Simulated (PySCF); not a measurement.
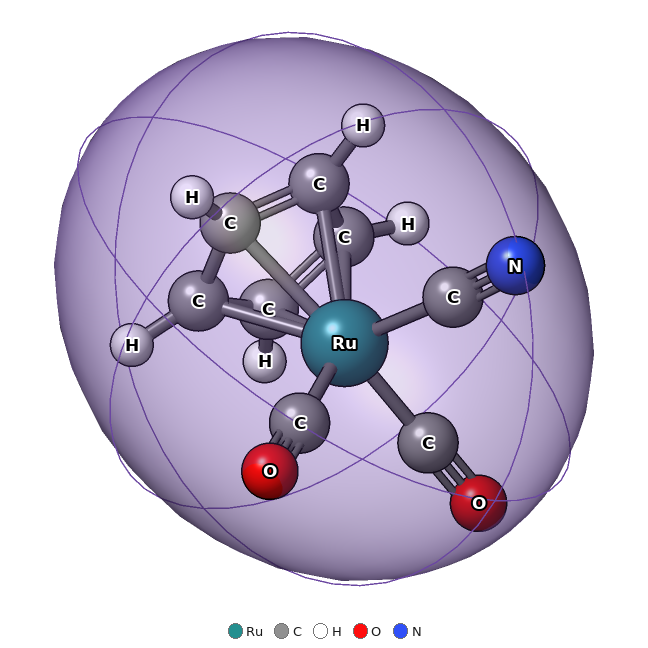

The ellipsoid shows the static dipole polarisability: its half-axes are proportional to the principal values. Charge 0, singlet. The geometry was computed by an optimisation with PBE0-D3(BJ)/def2-SVP. No frequency run is at hand to confirm it as a minimum. Computed with PBE0/def2-SVPD, core potentials on Ru (PySCF 2.14.0).

Question: Give the principal values, the mean and the anisotropy.

Answer: Principal values 116.5, 118.3, 142.0 bohr³; mean 125.6 bohr³ (18.62 Å³); anisotropy 24.7 bohr³, so the longest axis is 1.22 times the shortest.

The TDDFT PBE0/def2-SVPD run behind this (17 atoms in its input) took 6.4 min of wall time on one thread of Intel Xeon at 2.5 GHz, with a peak memory of 1.5 GiB. The host was shared with other jobs, which can slow a run.
